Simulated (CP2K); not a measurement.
**S2F2 (Difluorodisulfane): Pade/SZV-MOLOPT-SR-GTH (core potential)**

What is the energy change on altering one bond length of S2F2 (Difluorodisulfane) at Pade/SZV-MOLOPT-SR-GTH (core potential)? 

The calculation is run with CP2K 2026.2.

3 further runs of the same task are left out: 2 that didn't finish, 1 set aside as unsound or not needed.

## 1. The system as given

S2F2: 4 atoms, total charge 0, spin state singlet. As SMILES, `FSSF`. Geometry: relaxed at PBE0-D4/def2-TZVP.

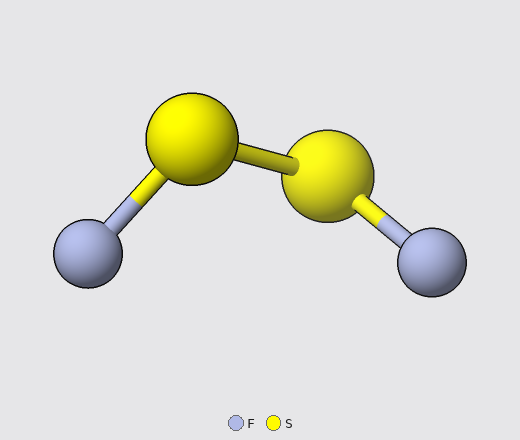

The structure, seen from a chosen angle (fluorine light blue, sulfur yellow).

## 2. A single-point energy at Pade/SZV-MOLOPT-SR-GTH (core potential)

File molecule.xyz:

```xyz
4

F     -1.783750    -0.199930    -0.621590
S     -0.467670     0.764150    -0.632370
S      1.044990    -0.276390    -0.184720
F      1.206410    -0.287820     1.438680
```

File gas.inp:

```
&global
 project gas
 run_type ENERGY
 print_level MEDIUM
&end global

&force_eval
 method QUICKSTEP
 &dft
  basis_set_file_name BASIS_MOLOPT
  potential_file_name GTH_POTENTIALS
  &qs
   method GPW
   eps_default 1.0E-10
  &end qs
  &mgrid
   cutoff 400
   rel_cutoff 50
   ngrids 4
  &end mgrid
  &poisson
   periodic NONE
   poisson_solver MULTIPOLE
  &end poisson
  &scf
   scf_guess ATOMIC
   eps_scf 1.0E-06
   max_scf 50
   &ot
    minimizer DIIS
    preconditioner FULL_ALL
   &end ot
   &outer_scf
    eps_scf 1.0E-06
    max_scf 5
   &end outer_scf
  &end scf
  &xc
   &xc_functional PADE
   &end xc_functional
  &end xc
  &print
   &moments
    periodic F
    reference COM
    max_moment 1
   &end moments
   &mo_cubes
    nlumo 3
    nhomo -1
    write_cube F
   &end mo_cubes
   &hirshfeld OFF
   &end hirshfeld
  &end print
 &end dft
 &subsys
  &cell
   abc 10 8.1 9.1
   periodic NONE
  &end cell
  &topology
   coord_file_name molecule.xyz
   coord_file_format XYZ
   &center_coordinates
   &end center_coordinates
  &end topology
  &kind F
   basis_set SZV-MOLOPT-SR-GTH-q7
   potential GTH-PADE-q7
  &end kind
  &kind S
   basis_set SZV-MOLOPT-SR-GTH-q6
   potential GTH-PADE-q6
  &end kind
 &end subsys
&end force_eval
```

Command:

```bash
OMP_NUM_THREADS=1 cp2k.psmp -i gas.inp -o gas.out
```

Log:

```text
CP2K| version string:                                       CP2K version 2026.2
 CP2K| Input file name                                                   gas.inp

 GLOBAL| Basis set file name                                        BASIS_MOLOPT
 GLOBAL| Potential file name                                      GTH_POTENTIALS
 GLOBAL| Coordinate file name                                       molecule.xyz
 GLOBAL| Method name                                                        CP2K
 GLOBAL| Project name                                                        gas
 GLOBAL| Run type                                                         ENERGY
 GLOBAL| FFT library                                                       FFTW3
 GLOBAL| Diagonalization library                                       ScaLAPACK
 GLOBAL| Global print level                                               MEDIUM
 GLOBAL| Total number of message passing processes                             1
 GLOBAL| Number of threads for this process                                    1
 GLOBAL| CPU model name                                                  UNKNOWN

 CELL| Volume [angstrom^3]:                                           737.100000
 CELL| Vector a [angstrom]:      10.000     0.000     0.000   |a| =    10.000000
 CELL| Vector b [angstrom]:       0.000     8.100     0.000   |b| =     8.100000
 CELL| Vector c [angstrom]:       0.000     0.000     9.100   |c| =     9.100000
 CELL| Angle (b,c), alpha [degree]:                                    90.000000
 CELL| Angle (a,c), beta  [degree]:                                    90.000000
 CELL| Angle (a,b), gamma [degree]:                                    90.000000
 CELL| Numerically orthorhombic:                                             YES
 CELL| Periodicity                                                          NONE

 GENERATE|  Preliminary Number of Bonds generated:                             0
 GENERATE|  Achieved consistency in connectivity generation.

 PW_GRID| Information for grid number                                          1
 PW_GRID| Cutoff [a.u.]                                                     31.8
 PW_GRID| spherical cutoff:                                                   NO
 PW_GRID|   Bounds   1              0      49                Points:          50
 PW_GRID|   Bounds   2              0      49                Points:          50
 PW_GRID|   Bounds   3              0      49                Points:          50
 PW_GRID| Volume element (a.u.^3)  0.3979E-01     Volume (a.u.^3)      4974.1974
 PW_GRID| Grid span                                                    HALFSPACE

 DFT| Spin restricted Kohn-Sham (RKS) calculation                            RKS
 DFT| Multiplicity                                                             1
 DFT| Number of spin states                                                    1
 DFT| Charge                                                                   0
 DFT| Self-interaction correction (SIC)                                       NO
 DFT| Cutoffs: density                                              1.000000E-10
 DFT|          gradient                                             1.000000E-10
 DFT|          tau                                                  1.000000E-10
 DFT|          cutoff_smoothing_range                               0.000000E+00
 DFT| XC density smoothing                                                  NONE
 DFT| XC derivatives                                                          PW

 FUNCTIONAL| PADE:

 QS| Method:                                                                 GPW
 QS| Density plane wave grid type                        NON-SPHERICAL FULLSPACE
 QS| Number of grid levels:                                                    4
 QS| Density cutoff [a.u.]:                                                200.0
 QS| Multi grid cutoff [a.u.]: 1) grid level                               200.0
 QS|                           2) grid level                                66.7
 QS|                           3) grid level                                22.2
 QS|                           4) grid level                                 7.4
 QS| Grid level progression factor:                                          3.0
 QS| Relative density cutoff [a.u.]:                                        25.0
 QS| Interaction thresholds: eps_pgf_orb:                                1.0E-05
 QS|                         eps_filter_matrix:                          0.0E+00
 QS|                         eps_core_charge:                            1.0E-12
 QS|                         eps_rho_gspace:                             1.0E-10
 QS|                         eps_rho_rspace:                             1.0E-10
 QS|                         eps_gvg_rspace:                             1.0E-05
 QS|                         eps_ppl:                                    1.0E-02
 QS|                         eps_ppnl:                                   1.0E-07

 ATOMIC KIND INFORMATION

  1. Atomic kind: F                                     Number of atoms:       2

     Orbital Basis Set                                      SZV-MOLOPT-SR-GTH-q7

       Number of orbital shell sets:                                           1
       Number of orbital shells:                                               2
       Number of primitive Cartesian functions:                                5
[... 121 lines left out ...]
  Step     Update method      Time    Convergence         Total energy    Change
[... 1 line left out ...]
  Decoupling Energy:                                               0.0000673096
[... 1 line left out ...]
  Decoupling Energy:                                               0.0049107580
[... 1 line left out ...]
  Decoupling Energy:                                               0.0042108854
[... 1 line left out ...]
  Decoupling Energy:                                               0.0015619951
[... 1 line left out ...]
  Decoupling Energy:                                               0.0027052648
[... 1 line left out ...]
  Decoupling Energy:                                               0.0015594044
[... 1 line left out ...]
  Decoupling Energy:                                               0.0007355118
[... 1 line left out ...]
  Decoupling Energy:                                               0.0010050905
[... 1 line left out ...]
  Decoupling Energy:                                               0.0008755291
[... 1 line left out ...]
  Decoupling Energy:                                               0.0009177693
[... 1 line left out ...]
  Decoupling Energy:                                               0.0008889736
[... 1 line left out ...]
  Decoupling Energy:                                               0.0008978647
[... 1 line left out ...]
  Decoupling Energy:                                               0.0008994125
    13 OT DIIS     0.15E+00    0.2     0.00081954       -68.4332712802 -1.21E-05
  Decoupling Energy:                                               0.0009009429
    14 OT DIIS     0.15E+00    0.2     0.00064926       -68.4332740765 -2.80E-06
  Decoupling Energy:                                               0.0008974655
    15 OT DIIS     0.15E+00    0.2     0.00040323       -68.4332758845 -1.81E-06
  Decoupling Energy:                                               0.0009004554
    16 OT DIIS     0.15E+00    0.2     0.00019259       -68.4332765099 -6.25E-07
  Decoupling Energy:                                               0.0008995055
    17 OT DIIS     0.15E+00    0.2     0.00005845       -68.4332766909 -1.81E-07
  Decoupling Energy:                                               0.0008999990
    18 OT DIIS     0.15E+00    0.2     0.00003136       -68.4332767140 -2.31E-08
  Decoupling Energy:                                               0.0008995481
    19 OT DIIS     0.15E+00    0.2     0.00003196       -68.4332767181 -4.02E-09
  Decoupling Energy:                                               0.0008998304
    20 OT DIIS     0.15E+00    0.2     0.00000978       -68.4332767226 -4.55E-09
  Decoupling Energy:                                               0.0008997952
    21 OT DIIS     0.15E+00    0.2     0.00000584       -68.4332767236 -9.98E-10
  Decoupling Energy:                                               0.0008997931
    22 OT DIIS     0.15E+00    0.2     0.00000468       -68.4332767238 -2.04E-10
  Decoupling Energy:                                               0.0008997725
    23 OT DIIS     0.15E+00    0.2     0.00000334       -68.4332767239 -9.75E-11
  Decoupling Energy:                                               0.0008997950
    24 OT DIIS     0.15E+00    0.2     0.00000216       -68.4332767240 -4.94E-11
  Decoupling Energy:                                               0.0008997794
    25 OT DIIS     0.15E+00    0.2     0.00000125       -68.4332767240 -2.30E-11
  Decoupling Energy:                                               0.0008997865
    26 OT DIIS     0.15E+00    0.2     0.00000055       -68.4332767240 -1.11E-11

  *** SCF run converged in    26 steps ***

  Electronic density on regular grids:        -26.0000001047       -0.0000001047
  Core density on regular grids:               25.9999999986       -0.0000000014
  Total charge density on r-space grids:       -0.0000001062
  Total charge density g-space grids:          -0.0000001062

  Overlap energy of the core charge distribution:               0.00000002045527
  Self energy of the core charge distribution:               -174.86789961938717
  Core Hamiltonian energy:                                     49.40254303805187
  Hartree energy:                                              70.97824428286168
  Exchange-correlation energy:                                -13.94616444597530

  Total energy:                                               -68.43327672399364

  outer SCF iter =    1 RMS gradient =   0.55E-06 energy =        -68.4332767240
  outer SCF loop converged in   1 iterations or   26 steps

 !-----------------------------------------------------------------------------!
                     Mulliken Population Analysis

 #  Atom  Element  Kind  Atomic population                           Net charge
       1     F        1          7.410529                             -0.410529
       2     S        2          5.589771                              0.410229
       3     S        2          5.589145                              0.410855
       4     F        1          7.410556                             -0.410556
 # Total charge                             26.000000                  0.000000

 !-----------------------------------------------------------------------------!

 ELECTRIC/MAGNETIC MOMENTS
  Reference Point [Bohr]             10.13371570      7.32125868      7.63884478
  Charges
    Electronic=    -26.00000000    Core=    26.00000000    Total=     0.00000000
  Dipoles are based on the traditional operator.
  Dipole moment [Debye]
    X=  0.1413088E+01 Y=  0.1189665E+01 Z= -0.1994922E+01  Total=      2.7187925

  Eigenvalues of the occupied subspace spin            1
 ---------------------------------------------
      -1.04714418     -1.03899130     -0.74671531     -0.52647873
      -0.42129709     -0.35922838     -0.35186194     -0.31697434
      -0.31504779     -0.29075714     -0.21734558     -0.16826028
      -0.15627358
 Fermi Energy [eV] :   -4.252420

  Using OT eigensolver for additional unoccupied orbitals spin            1
  Lowest Eigenvalues of the unoccupied subspace spin            1
 -----------------------------------------------------
 OT| Eigensolver reached convergence in 1 iterations
       0.02016226      0.03321543      0.10693207

 HOMO - LUMO gap [eV] :    4.801063

 ENERGY| Total FORCE_EVAL ( QS ) energy [hartree]            -68.433276723993643

 MEMORY| Estimated peak process memory [MiB]                                 616

 -------------------------------------------------------------------------------
 ----                             MULTIGRID INFO                            ----
 -------------------------------------------------------------------------------
 count for grid        1:            769          cutoff [a.u.]          200.00
 count for grid        2:            506          cutoff [a.u.]           66.67
 count for grid        3:            238          cutoff [a.u.]           22.22
 count for grid        4:             35          cutoff [a.u.]            7.41
 total gridlevel count  :           1548

 -------------------------------------------------------------------------------
 -                                                                             -
 -                                T I M I N G                                  -
 -                                                                             -
 -------------------------------------------------------------------------------
 SUBROUTINE                       CALLS  ASD         SELF TIME        TOTAL TIME
                                MAXIMUM       AVERAGE  MAXIMUM  AVERAGE  MAXIMUM
 CP2K                                 1  1.0    0.063    0.063    6.712    6.712
 qs_energies                          1  2.0    0.000    0.000    6.367    6.367
 scf_env_do_scf                       1  3.0    0.000    0.000    6.142    6.142
 scf_env_do_scf_inner_loop           26  4.0    0.002    0.002    5.946    5.946
 fft_wrap_pw1pw2                    266  9.3    0.004    0.004    4.096    4.096
 fft_wrap_pw1pw2_200                107 10.0    0.044    0.044    3.774    3.774
 qs_ks_update_qs_env                 27  5.0    0.000    0.000    3.708    3.708
 rebuild_ks_matrix                   26  6.0    0.000    0.000    3.707    3.707
 qs_ks_build_kohn_sham_matrix        26  7.0    0.003    0.003    3.707    3.707
 qs_rho_update_rho_low               27  5.0    0.000    0.000    2.410    2.410
 calculate_rho_elec                  27  6.0    0.118    0.118    2.410    2.410
 fft3d_s                            267 11.2    2.355    2.355    2.363    2.363
 density_rs2pw                       27  7.0    0.001    0.001    2.190    2.190
 sum_up_and_integrate                26  8.0    0.000    0.000    1.490    1.490
 integrate_v_rspace                  26  9.0    0.001    0.001    1.452    1.452
 -------------------------------------------------------------------------------

 -------------------------------------------------------------------------------
```

Wall time 7.2 s (1 thread of Arm Neoverse V2, shared host); peak memory 0.6 GiB.

(Part 1 of 2 ends here.)
